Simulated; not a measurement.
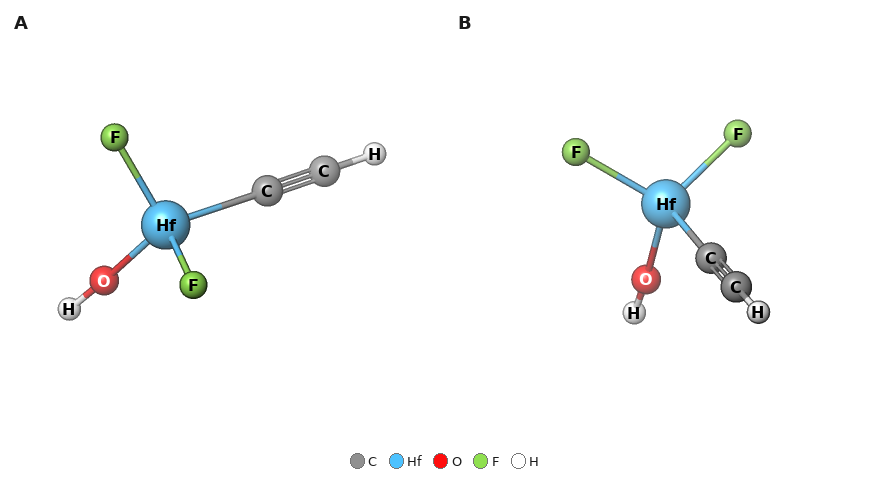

Distant atoms are faded towards the background colour. Charge 0, singlet. The geometry was computed by an optimisation with PBE0-D4/def2-TZVP.

**Are A and B the same structure? If not, how do they differ?**

Yes. They are the same structure, C2H2F2HfO (C#[C][Hf]([OH])([F])[F]), seen from two directions. With point group Cs it is achiral, so its mirror image would be the same too.

Time and hardware: the PBE0-D4/def2-TZVP relaxation behind this (8 atoms in its input) needed 40 s of wall time on 4 threads of Arm Neoverse V2. The host was shared, and the program was a development build.
